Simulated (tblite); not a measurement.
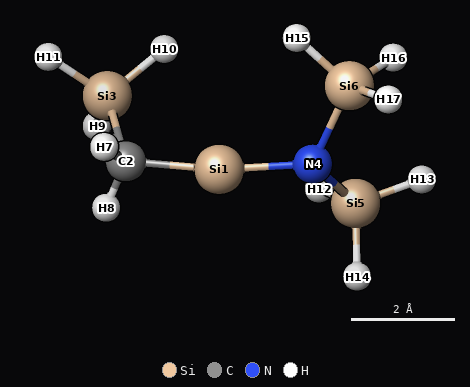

The starting structure (ball-and-stick view, seen at a tilt; atoms are numbered from 1 in the order of the input). Bond lengths as drawn: C–H 1.04 to 1.05 Å, C–Si 1.84 to 1.85 Å, H–Si 1.38 to 1.44 Å and N–Si 1.79 to 1.83 Å.

**Geometry relaxation, with input and output: CH11NSi4 (part 1 of 2)**

- system: CH11NSi4
- method: GFN2-xTB geometry optimisation, gas phase (tblite 0.8.0)

What the program printed:
```
step      E/eV     max force
  0    -476.21494    5.397
  1    -476.96676    4.013
  2    -477.62023    2.568
  3    -477.95044    1.549
  4    -478.15457    1.050
  5    -478.23293    0.850
  6    -478.30529    0.719
  7    -478.36458    0.922
  8    -478.42354    0.762
  9    -478.47081    0.631
 10    -478.51500    0.437
 11    -478.54726    0.523
 12    -478.58445    0.420
 13    -478.61667    0.476
 14    -478.64292    0.439
 15    -478.66279    0.323
 16    -478.67832    0.343
 17    -478.69427    0.454
 18    -478.71138    0.354
 19    -478.72472    0.250
 20    -478.73491    0.218
 21    -478.74413    0.242
 22    -478.75278    0.237
 23    -478.76165    0.230
 24    -478.77026    0.215
 25    -478.77762    0.230
 26    -478.78496    0.254
 27    -478.79371    0.251
 28    -478.80405    0.221
 29    -478.81603    0.321
 30    -478.82895    0.390
 31    -478.84103    0.301
 32    -478.85138    0.224
 33    -478.86170    0.225
 34    -478.87391    0.357
 35    -478.88762    0.440
 36    -478.90005    0.347
 37    -478.91012    0.269
 38    -478.91841    0.330
 39    -478.92714    0.307
 40    -478.93751    0.256
 41    -478.94658    0.197
 42    -478.95260    0.199
 43    -478.95696    0.208
 44    -478.96109    0.210
 45    -478.96487    0.127
 46    -478.96766    0.125
 47    -478.97035    0.161
 48    -478.97429    0.193
 49    -478.97885    0.195
 50    -478.98240    0.168
 51    -478.98459    0.139
 52    -478.98641    0.187
 53    -478.98959    0.243
 54    -478.99468    0.215
 55    -478.99864    0.150
 56    -479.00015    0.061
 57    -479.00067    0.044
 58    -479.00103    0.048
 59    -479.00176    0.077
 60    -479.00294    0.104
 61    -479.00444    0.106
 62    -479.00564    0.092
 63    -479.00647    0.076
 64    -479.00727    0.092
 65    -479.00857    0.148
 66    -479.01098    0.199
 67    -479.01446    0.210
 68    -479.01751    0.147
 69    -479.01940    0.081
 70    -479.02035    0.068
 71    -479.02105    0.072
 72    -479.02243    0.124
 73    -479.02456    0.160
 74    -479.02723    0.162
 75    -479.02965    0.095
 76    -479.03140    0.108
 77    -479.03299    0.102
 78    -479.03460    0.125
 79    -479.03726    0.119
 80    -479.03990    0.121
 81    -479.04318    0.138
 82    -479.04635    0.179
 83    -479.04994    0.197
 84    -479.05300    0.125
 85    -479.05636    0.128
 86    -479.05869    0.139
 87    -479.06585    0.230
 88    -479.07285    0.276
 89    -479.07967    0.213
 90    -479.08406    0.121
 91    -479.08380    0.130
 92    -479.08815    0.198
 93    -479.09032    0.162
 94    -479.09559    0.092
 95    -479.10141    0.166
 96    -479.10637    0.225
 97    -479.11012    0.221
 98    -479.11366    0.214
 99    -479.11648    0.202
100    -479.11889    0.123
101    -479.12046    0.122
102    -479.12195    0.149
103    -479.12436    0.141
104    -479.12602    0.117
105    -479.12851    0.098
106    -479.13103    0.120
107    -479.13233    0.131
108    -479.13438    0.093
109    -479.13550    0.076
110    -479.13720    0.078
111    -479.13820    0.082
112    -479.13969    0.081
113    -479.14105    0.087
114    -479.14223    0.073
115    -479.14300    0.075
116    -479.14365    0.059
117    -479.14425    0.062
118    -479.14487    0.064
119    -479.14570    0.065
120    -479.14644    0.073
121    -479.14723    0.073
122    -479.14788    0.059
123    -479.14833    0.047
124    -479.14865    0.047
125    -479.14897    0.050
126    -479.14931    0.041
127    -479.14960    0.034
128    -479.14981    0.025
129    -479.14994    0.025
130    -479.15006    0.025
131    -479.15017    0.022
132    -479.15026    0.018
133    -479.15032    0.016
134    -479.15037    0.015
135    -479.15043    0.016
136    -479.15049    0.019
137    -479.15056    0.019
138    -479.15065    0.022
139    -479.15077    0.031
140    -479.15091    0.039
141    -479.15108    0.035
142    -479.15126    0.037
143    -479.15148    0.034
144    -479.15174    0.040
145    -479.15207    0.058
146    -479.15242    0.056
147    -479.15276    0.054
148    -479.15306    0.045
149    -479.15338    0.037
150    -479.15372    0.044
151    -479.15409    0.042
152    -479.15444    0.047
153    -479.15469    0.033
154    -479.15481    0.032
155    -479.15498    0.036
156    -479.15510    0.029
157    -479.15529    0.024
158    -479.15543    0.033
159    -479.15564    0.041
160    -479.15579    0.033
161    -479.15589    0.023
162    -479.15595    0.019
163    -479.15599    0.023
164    -479.15604    0.025
165    -479.15609    0.022
166    -479.15613    0.020
167    -479.15615    0.015
168    -479.15617    0.012
169    -479.15618    0.011
170    -479.15618    0.007
```

Trajectory as extended XYZ (Å, eV, eV/Å), 26 frames, from step=0 to step=170:
```
17
Properties=species:S:1:pos:R:3:forces:R:3 step=0 energy=-476.21494
Si    0.3637    1.8868    0.3380   -2.3000   4.5910   1.6640
C     2.1012    1.4735   -0.1193   -0.4370  -2.5110  -1.1690
Si    2.1792   -0.2860   -0.6980    0.6820  -0.8870   0.7110
N    -1.4207    1.9753    0.7463   -0.2260  -2.2940  -0.9770
Si   -2.5517    2.0864   -0.6792    2.1360   0.7940   0.9670
Si   -1.9838    0.9695    2.1213    0.0460   0.8530  -1.2230
H     2.7125    1.5962    0.7078    1.0500   0.4990   1.4200
H     2.3984    2.0774   -0.9213    0.4390   1.1340  -0.7960
H     2.1105   -0.3528   -2.0912   -0.1380  -0.0940  -1.6350
H     1.0795   -1.0173   -0.1228   -0.5630  -0.4760   0.2740
H     3.3962   -0.8863   -0.2236    0.4890  -0.3720   0.1570
H    -2.1054    1.2147   -1.7136    0.3750  -0.6680  -0.6670
H    -3.8400    1.7446   -0.3210   -1.8820  -0.5580   0.6400
H    -2.5512    3.4291   -1.2076    0.2000   0.3940   0.0190
H    -0.9091    0.1785    2.6122    0.8350  -0.4880   0.2470
H    -3.0375    0.1071    1.6750   -0.4660  -0.5140  -0.1750
H    -2.4742    1.8183    3.1511   -0.2410   0.5980   0.5430
17
Properties=species:S:1:pos:R:3:forces:R:3 step=7 energy=-478.36458
Si    0.3060    2.4493    0.4890   -0.2270  -0.0890   0.0140
C     1.9625    1.4630   -0.1062   -0.4140  -0.2690  -0.1040
Si    2.1707   -0.3563   -0.6984   -0.1300   0.1040   0.2710
N    -1.3586    1.7378    0.6312   -0.0240   0.0340  -0.0360
Si   -2.5120    2.0564   -0.6806    0.8300   0.1800   0.3580
Si   -1.9701    0.9459    2.0891    0.1970   0.3210  -0.5840
H     2.6797    1.6005    0.6999   -0.1120   0.0470   0.3740
H     2.3873    2.0843   -0.8953   -0.1840   0.1920  -0.1560
H     2.1092   -0.3963   -2.1714    0.0330  -0.0410   0.1570
H     1.0483   -1.1020   -0.1130    0.0690  -0.1300  -0.0560
H     3.4587   -0.9607   -0.2213   -0.4400   0.2410  -0.2040
H    -2.0759    1.1835   -1.7552    0.0380  -0.1650  -0.3160
H    -3.8644    1.7365   -0.2769   -0.1990  -0.0670   0.1420
H    -2.4853    3.4578   -1.1558    0.1640  -0.2110   0.2160
H    -0.8573    0.1780    2.6129    0.2480  -0.1260   0.1270
H    -3.0663    0.0689    1.6734    0.0360  -0.0180   0.0370
H    -2.4650    1.8685    3.1326    0.1130  -0.0030  -0.2390
17
Properties=species:S:1:pos:R:3:forces:R:3 step=14 energy=-478.64292
Si    0.2686    2.5819    0.5227    0.1820  -0.2350  -0.1090
C     1.8163    1.4900   -0.0772   -0.4010   0.1290   0.1250
Si    2.0242   -0.3279   -0.6552   -0.0380   0.0820   0.0460
N    -1.2510    1.6956    0.5861   -0.3160  -0.1550  -0.0690
Si   -2.3948    1.9972   -0.6981    0.0990   0.1510   0.0570
Si   -1.8628    0.9134    2.0151    0.0220   0.0960  -0.0100
H     2.4886    1.6135    0.7815    0.0680   0.0220  -0.1660
H     2.2291    2.1176   -0.8784    0.1200  -0.0820   0.1610
H     2.0995   -0.4170   -2.1143   -0.2550   0.0960  -0.1320
H     1.0163   -1.2358   -0.1109   -0.1220   0.0480   0.0100
H     3.3333   -0.8715   -0.2680    0.0570   0.0740   0.2130
H    -2.0629    1.1549   -1.8459    0.0500  -0.0200  -0.0340
H    -3.7559    1.7373   -0.2361    0.0150  -0.0890  -0.0180
H    -2.3300    3.4223   -1.0308    0.1510   0.0020  -0.0730
H    -0.7732    0.1734    2.6237    0.2150  -0.1180   0.0430
H    -3.0016    0.0666    1.6768    0.0820  -0.1480  -0.1040
H    -2.3763    1.9035    2.9630    0.0710   0.1460   0.0620
17
Properties=species:S:1:pos:R:3:forces:R:3 step=21 energy=-478.74413
Si    0.2176    2.5729    0.5219    0.2400   0.0220  -0.0220
C     1.7283    1.4882   -0.0529    0.0530   0.1970   0.0650
Si    1.9419   -0.3174   -0.6384   -0.0980   0.0580   0.0140
N    -1.2510    1.6274    0.5587   -0.1330  -0.0300  -0.0250
Si   -2.3543    1.9999   -0.7300   -0.0150  -0.0320   0.0260
Si   -1.8052    0.8902    2.0263    0.0020  -0.0090  -0.0290
H     2.4235    1.6193    0.7799    0.0350  -0.0930   0.1950
H     2.1911    2.1068   -0.8257   -0.0010   0.0400  -0.1890
H     1.9575   -0.3665   -2.1057   -0.1020   0.0130  -0.0050
H     0.9463   -1.2452   -0.1084   -0.1000   0.0160   0.0380
H     3.2672   -0.7719   -0.1910    0.0010  -0.0270   0.0220
H    -2.0339    1.1563   -1.8855    0.0340   0.0540  -0.0150
H    -3.7005    1.7026   -0.2450   -0.0190   0.0500  -0.1160
H    -2.1869    3.4288   -1.0323   -0.0100  -0.1250  -0.0620
H    -0.6834    0.1574    2.6193   -0.0130   0.0660  -0.0070
H    -2.9039    0.0039    1.6464    0.0470  -0.0540   0.0880
H    -2.2870    1.9625    2.9165    0.0800  -0.1480   0.0210
17
Properties=species:S:1:pos:R:3:forces:R:3 step=28 energy=-478.80405
Si    0.2215    2.6008    0.5382    0.0090   0.0520   0.0280
C     1.7302    1.5358   -0.0233    0.0350  -0.0860  -0.0020
Si    1.8389   -0.2810   -0.6055   -0.0810  -0.0800  -0.0880
N    -1.2270    1.6025    0.5268   -0.1310  -0.0040   0.0800
Si   -2.3304    1.9733   -0.7596   -0.0550  -0.0920  -0.0990
Si   -1.7522    0.8575    2.0017    0.0900  -0.1020   0.1570
H     2.4150    1.6004    0.8317    0.0020   0.1280  -0.1120
H     2.2008    2.1172   -0.8265    0.0520   0.0330   0.1810
H     1.7769   -0.3187   -2.0838    0.0060  -0.0080   0.2030
H     0.8301   -1.2095   -0.0758    0.0380   0.1460   0.0300
H     3.1749   -0.7244   -0.1456   -0.1600  -0.0770  -0.1310
H    -1.9823    1.1747   -1.9407   -0.0080  -0.0640   0.0410
H    -3.7128    1.7112   -0.3347    0.1910   0.0370  -0.0790
H    -2.1036    3.3797   -1.0931   -0.0620   0.0800  -0.0230
H    -0.5982    0.1789    2.6167   -0.0580   0.0540  -0.1200
H    -2.8241   -0.0993    1.6906    0.1460   0.1430   0.0370
H    -2.1901    1.9159    2.9372   -0.0140  -0.1600  -0.1030
17
Properties=species:S:1:pos:R:3:forces:R:3 step=35 energy=-478.88762
Si    0.1966    2.6516    0.5868   -0.0930   0.0420   0.0360
C     1.7228    1.6052    0.0403    0.0780  -0.0460   0.0010
Si    1.6320   -0.2117   -0.5459    0.0610  -0.0230  -0.0570
N    -1.2375    1.6070    0.5109    0.3870   0.2030  -0.0450
Si   -2.2477    1.9298   -0.8575   -0.1010  -0.1000  -0.0540
Si   -1.6124    0.7867    1.9873    0.0540  -0.0170   0.0230
H     2.4182    1.6428    0.8882   -0.1320  -0.0400   0.0180
H     2.2515    2.1725   -0.7367   -0.1590  -0.0280   0.0210
H     1.4798   -0.2541   -2.0096   -0.0200   0.0300   0.0650
H     0.5997   -1.0700    0.0484    0.0150   0.1530   0.0440
H     2.9471   -0.7657   -0.1817   -0.0320  -0.1130  -0.0600
H    -1.8871    1.1098   -2.0210    0.0740  -0.0760   0.0920
H    -3.6507    1.7307   -0.5231   -0.0630  -0.0980   0.0760
H    -2.0307    3.3312   -1.2096    0.0670   0.1250  -0.0400
H    -0.3949    0.1936    2.5507    0.0570  -0.0090  -0.1130
H    -2.6377   -0.2123    1.7692   -0.1200  -0.1760  -0.1540
H    -2.0815    1.7679    2.9573   -0.0740   0.1740   0.1470
17
Properties=species:S:1:pos:R:3:forces:R:3 step=42 energy=-478.95260
Si    0.2118    2.7094    0.6253   -0.1980   0.0030   0.0210
C     1.7117    1.6242    0.0838   -0.0030   0.0670   0.0020
Si    1.5562   -0.1740   -0.5217   -0.0560  -0.0020   0.0190
N    -1.2119    1.6658    0.5149    0.0030   0.1330   0.0370
Si   -2.2045    1.9076   -0.8894    0.0430  -0.0240   0.0400
Si   -1.5538    0.7749    1.9679    0.0060   0.0280  -0.1030
H     2.3830    1.6450    0.9476    0.0670  -0.0390  -0.0520
H     2.2216    2.2037   -0.6909    0.1060  -0.0320   0.0190
H     1.3089   -0.2014   -1.9629   -0.0180   0.0400  -0.1130
H     0.4793   -0.8854    0.1579   -0.0670  -0.0840   0.0530
H     2.8116   -0.8872   -0.2538    0.0480   0.0020   0.0040
H    -1.7901    1.0149   -1.9842    0.0260   0.0230   0.0880
H    -3.6149    1.6764   -0.5796    0.0470  -0.0250   0.0610
H    -1.9878    3.3093   -1.2948    0.0060  -0.1340   0.0170
H    -0.2788    0.2060    2.4290   -0.0630   0.0430   0.0470
H    -2.5259   -0.2861    1.7151    0.0200   0.0530  -0.0860
H    -2.0488    1.7117    2.9899    0.0340  -0.0520  -0.0560
17
Properties=species:S:1:pos:R:3:forces:R:3 step=49 energy=-478.97885
Si    0.2114    2.7606    0.6410    0.1390  -0.0140  -0.0450
C     1.6995    1.6372    0.0931   -0.0200  -0.0510  -0.0100
Si    1.5102   -0.1624   -0.5225   -0.0260   0.0730   0.0890
N    -1.2137    1.7421    0.5385   -0.1000  -0.1100   0.0380
Si   -2.1956    1.8822   -0.8816    0.1650   0.0810   0.0650
Si   -1.5431    0.7754    1.9415   -0.0320   0.0750  -0.0390
H     2.3807    1.6199    0.9482   -0.0010   0.0100   0.0570
H     2.2438    2.1956   -0.6731    0.0170   0.0280  -0.0250
H     1.2586   -0.1625   -1.9649   -0.0570   0.0040  -0.0620
H     0.4435   -0.8660    0.1941    0.0020  -0.0340  -0.0590
H     2.7634   -0.8999   -0.2837   -0.0180   0.0460  -0.0050
H    -1.7309    0.9659   -1.9290   -0.0230  -0.0510   0.0080
H    -3.5900    1.6277   -0.5344   -0.0020  -0.0120  -0.0070
H    -1.9637    3.2652   -1.3222   -0.0670  -0.0410  -0.0460
H    -0.2717    0.2268    2.4194    0.0080  -0.0390   0.0490
H    -2.4977   -0.2844    1.6116    0.0700   0.0970  -0.0080
H    -2.0376    1.6917    2.9779   -0.0550  -0.0620   0.0010
17
Properties=species:S:1:pos:R:3:forces:R:3 step=56 energy=-479.00015
Si    0.2549    2.8097    0.6327   -0.0080   0.0080  -0.0260
C     1.7111    1.6465    0.1056    0.0060   0.0160   0.0060
Si    1.4456   -0.1342   -0.5250   -0.0020  -0.0200  -0.0580
N    -1.1812    1.7989    0.5698   -0.0020   0.0130   0.0020
Si   -2.1451    1.8629   -0.8658   -0.0410  -0.0040  -0.0240
Si   -1.5219    0.7953    1.9397   -0.0010  -0.0230   0.0200
H     2.3794    1.6022    0.9718   -0.0160  -0.0170   0.0040
H     2.2837    2.1900   -0.6530    0.0110  -0.0160   0.0100
H     1.1538   -0.1127   -1.9663   -0.0180   0.0210   0.0480
H     0.3944   -0.8641    0.1892   -0.0030   0.0280  -0.0370
H     2.6953   -0.8808   -0.3194    0.0400  -0.0070  -0.0210
H    -1.6864    0.8864   -1.8600    0.0310  -0.0220  -0.0040
H    -3.5376    1.5851   -0.5199    0.0040   0.0180   0.0160
H    -1.9846    3.2188   -1.4008    0.0370  -0.0110   0.0190
H    -0.2669    0.2290    2.4453    0.0000   0.0150   0.0210
H    -2.4423   -0.2505    1.5066   -0.0020  -0.0200   0.0340
H    -2.0847    1.6326    3.0034   -0.0390   0.0200  -0.0080
17
Properties=species:S:1:pos:R:3:forces:R:3 step=63 energy=-479.00647
Si    0.2575    2.8222    0.5999   -0.0120  -0.0030  -0.0070
C     1.7117    1.6427    0.1069    0.0100   0.0190   0.0110
Si    1.4429   -0.1304   -0.5385   -0.0180  -0.0070  -0.0330
N    -1.1789    1.8105    0.5811    0.0240  -0.0260   0.0050
Si   -2.1318    1.8458   -0.8640   -0.0120   0.0040   0.0140
Si   -1.5199    0.8018    1.9470   -0.0250  -0.0030   0.0400
H     2.3589    1.5847    0.9877   -0.0080   0.0030   0.0140
H     2.3067    2.1809   -0.6380    0.0260  -0.0070   0.0200
H     1.1054   -0.0788   -1.9657    0.0430   0.0060  -0.0400
H     0.3745   -0.8546    0.1544    0.0380  -0.0130   0.0320
H     2.7054   -0.8682   -0.3525   -0.0630   0.0030  -0.0410
H    -1.6583    0.8541   -1.8395   -0.0260   0.0130   0.0300
H    -3.5247    1.5903   -0.5033    0.0110  -0.0070  -0.0290
H    -1.9552    3.1961   -1.4057    0.0210  -0.0020  -0.0220
H    -0.2704    0.2456    2.4777    0.0030   0.0410   0.0020
H    -2.4245   -0.2576    1.5156   -0.0050  -0.0480   0.0000
H    -2.1317    1.6300    2.9911   -0.0060   0.0260   0.0040
17
Properties=species:S:1:pos:R:3:forces:R:3 step=70 energy=-479.02035
Si    0.2587    2.8374    0.5216    0.0070  -0.0100   0.0470
C     1.7238    1.6401    0.1157   -0.0100  -0.0130  -0.0120
Si    1.4158   -0.1028   -0.5940    0.0320   0.0010   0.0240
N    -1.1648    1.8077    0.6167   -0.0090   0.0040  -0.0350
Si   -2.1007    1.8213   -0.8389   -0.0070  -0.0090  -0.0200
Si   -1.5437    0.8111    1.9827    0.0300   0.0410  -0.0050
H     2.3041    1.5500    1.0396   -0.0320  -0.0600  -0.0010
H     2.3906    2.1635   -0.5768   -0.0040   0.0300   0.0220
H     1.0568   -0.0006   -2.0128    0.0000   0.0270  -0.0280
H     0.3726   -0.8369    0.1247    0.0070  -0.0110   0.0120
H     2.6674   -0.8675   -0.4896    0.0110  -0.0180  -0.0070
H    -1.6262    0.7887   -1.7663   -0.0380  -0.0230  -0.0130
H    -3.5021    1.5988   -0.5031   -0.0360  -0.0030  -0.0070
H    -1.8787    3.1385   -1.4386   -0.0080   0.0220  -0.0120
H    -0.2779    0.3351    2.5492   -0.0060   0.0210   0.0490
H    -2.3805   -0.3110    1.5554    0.0430   0.0290  -0.0030
H    -2.2478    1.6418    2.9689    0.0190  -0.0270  -0.0120
17
Properties=species:S:1:pos:R:3:forces:R:3 step=77 energy=-479.03299
Si    0.2661    2.8398    0.5005    0.0340  -0.0150   0.0170
C     1.7262    1.6265    0.1227   -0.0300  -0.0540   0.0400
Si    1.4104   -0.0867   -0.6547   -0.0220   0.0970  -0.0220
N    -1.1555    1.8087    0.6159   -0.0290   0.0120   0.0130
Si   -2.0942    1.7962   -0.8412    0.0350   0.0120   0.0360
Si   -1.5355    0.8486    2.0074   -0.0170  -0.0530  -0.0470
H     2.2206    1.4587    1.0835    0.0430   0.0020   0.0410
H     2.4597    2.1680   -0.4834   -0.0230  -0.0410   0.0230
H     1.0212    0.0951   -2.0595   -0.0160  -0.0190   0.0120
H     0.3954   -0.8275    0.0984   -0.0150  -0.0120  -0.0340
H     2.6441   -0.8817   -0.6253    0.0680  -0.0040   0.0020
H    -1.6461    0.7079   -1.7153   -0.0330  -0.0060  -0.0440
H    -3.5041    1.6107   -0.5139   -0.0170   0.0330   0.0090
H    -1.8211    3.0920   -1.4765   -0.0490  -0.0650   0.0000
H    -0.2882    0.4503    2.6672    0.0320   0.0570  -0.0200
H    -2.2902   -0.3326    1.5872    0.0360   0.0010  -0.0260
H    -2.3412    1.6411    2.9409    0.0030   0.0560   0.0000
```

Run time: the GFN2-xTB geometry optimisation behind this (17 atoms in its input) took 4.8 s (wall time) on one thread of Arm Neoverse V2. The host was shared with other jobs, which can slow a run.
